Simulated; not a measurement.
# Calculations on C2H8BrNSi

**1. Relaxation**

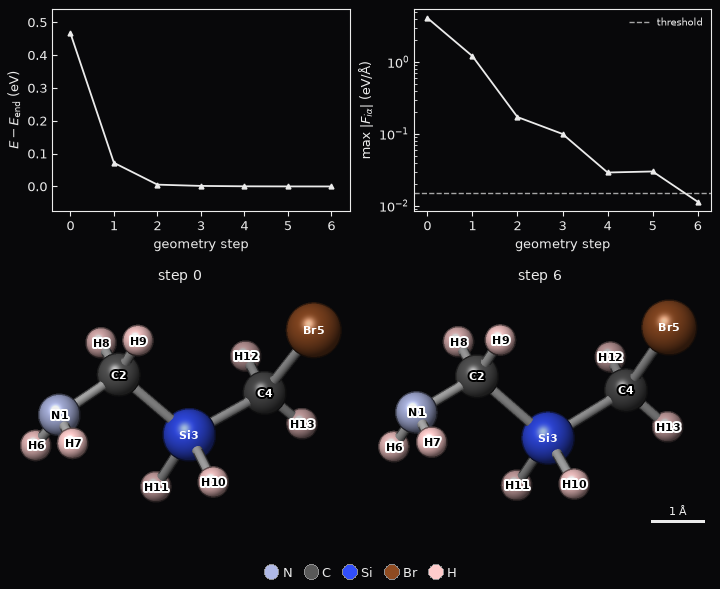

First and last geometry of a relaxation of C2H8BrNSi, with the history of the run. The picture is a ball-and-stick view, seen at a tilt.

The run was meant to prepare an end point of a later path (inversion) calculation, from a guessed geometry; whether the relaxed structure still is that end point isn't judged here.

Level of theory: RKS PBE0-D4/def2-SVP. (no spin polarisation; force threshold 0.015 eV/Å; at most 40 steps)

Read the history and describe the run.

It converged. After 6 geometry steps the energy has fallen by 0.467 eV. Largest force component: 4.1 eV/Å at the start, 0.011 eV/Å at the end. The largest move after the best rigid fit is that of H13, 0.13 Å. By element the largest moves are H 0.13 Å, Br 0.10 Å, N 0.10 Å, C 0.08 Å, Si 0.07 Å. Near-neighbour distances that change, for instance: Si3–C4 1.791 → 1.895 Å, C4–H13 1.017 → 1.099 Å, C2–H8 1.049 → 1.104 Å, C4–H12 1.149 → 1.099 Å. Bond angles that change, for instance: Si3–C4–H13 118.9° → 112.5°, H10–Si3–H11 103.0° → 107.8°, H12–C4–H13 103.9° → 108.3°. Cost: 26 s on 2 threads of Intel(R) Xeon(R) Platinum 8488C (Sapphire Rapids), on a shared host, peak memory 0.38 GiB.

**2. Relaxation**

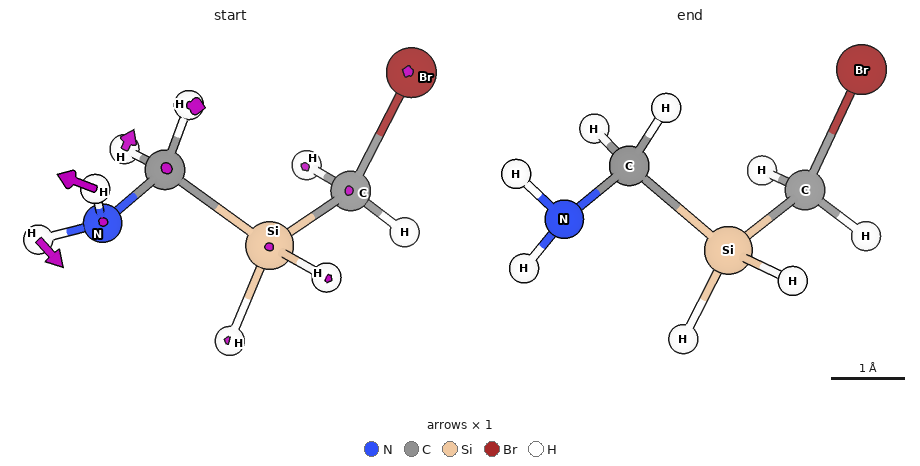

The structure of C2H8BrNSi before (left) and after (right) a relaxation, at one scale. The purple arrows give the displacements, at their true length.

The picture is a ball-and-stick view, seen from a free direction.

The run was meant to prepare an end point of a later path (inversion) calculation, from a guessed geometry; whether the relaxed structure still is that end point isn't judged here.

Theory: RKS PBE0-D4/def2-SVP.

Input
```yaml
crystal:
  periodic: [false, false, false]
  atoms:
    - { symbol: "N", position_ang: [-0.1218, 1.9204, 1.2745] }
    - { symbol: C, position_ang: [-0.5832, 1.024, 0.2116] }
    - { symbol: Si, position_ang: [0.4602, -0.5061, 0.1384] }
    - { symbol: C, position_ang: [-0.0165, -1.7217, -1.0877] }
    - { symbol: Br, position_ang: [0.0653, -1.0177, -2.9057] }
    - { symbol: H, position_ang: [-0.75572, 2.00033, 2.02415] }
    - { symbol: H, position_ang: [0.13821, 2.84208, 0.93145] }
    - { symbol: H, position_ang: [-1.5827, 0.7567, 0.3818] }
    - { symbol: H, position_ang: [-0.5424, 1.5628, -0.7085] }
    - { symbol: H, position_ang: [1.9101, -0.1139, -0.0721] }
    - { symbol: H, position_ang: [0.4718, -1.1314, 1.5254] }
    - { symbol: H, position_ang: [-1.1236, -1.9906, -0.9368] }
    - { symbol: H, position_ang: [0.4552, -2.6231, -1.0949] }
basis:
  gaussian: { orbitals: def2-SVP }
hamiltonian:
  xc: pbe0
  dispersion: d4
relax:
  f_tol: 0.015
  max_steps: 40
```

Command:
```bash
dft run input.yaml --threads 2 --pin off --max-ram 3072MiB --backend cpu --events-out ev --progress --plain --runs-dir out
```

Question: Summarise the run.

Answer: After 10 accepted moves (13 points after the start) the energy has fallen by 13.6 kcal/mol. Largest force component: 4.2 eV/Å at the start, 0.0093 eV/Å at the end. The line search rejected the trial steps at points 7, 10, 12 of the run, counted from 0. The atom that moves furthest after the best rigid fit is H7 (0.67 Å). By element the largest moves are H 0.67 Å, Br 0.17 Å, C 0.16 Å, N 0.11 Å, Si 0.10 Å. Near-neighbour distances that change, for instance: Si3–C4 1.791 → 1.895 Å, C4–H13 1.017 → 1.099 Å, C2–H8 1.049 → 1.112 Å, C4–H12 1.149 → 1.099 Å. Bond angles that change, for instance: Si3–C4–H13 118.9° → 112.3°, N1–C2–H8 109.8° → 116.1°, H10–Si3–H11 103.0° → 109.0°. Among other motions, groups turn about N1–C2 by about 50°.

**3. Path**

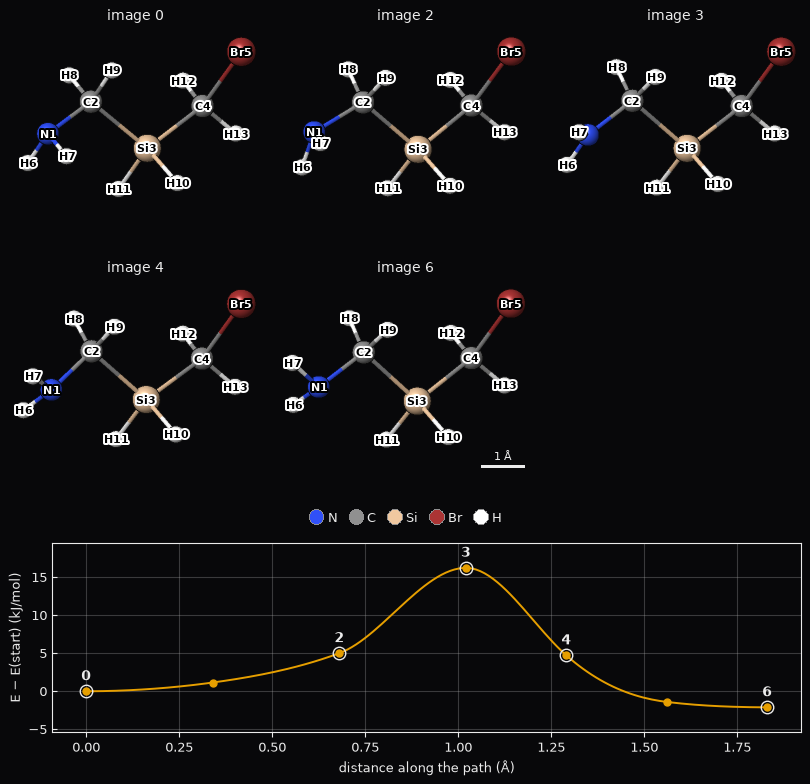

A search for the minimum-energy path of C₂H₈BrNSi by the nudged elastic band. Images are numbered from 0 (start) to 6 (end). The picture is a ball-and-stick view, seen at a tilt.

All numbers below come from an electronic-structure code, RKS PBE0-D4/def2-SVP. Set-up: 5 movable images; climbing image; force threshold 0.03 eV/Å; iteration limit 60; starting path by image-dependent pair potential.

**Describe the mechanism and the energy profile.**

The highest point, image 3, lies 16.2 kJ/mol above the start and 18.3 kJ/mol above the end; the end is at −2.1 kJ/mol relative to the start. The motion is an umbrella inversion at N1. No bond forms or breaks between the ends. Among the angles between lasting bonds that change up to the highest image: H6–N1–H7 106.3° → 117.6°, C2–N1–H6 111.0° → 120.9°. The band is converged.
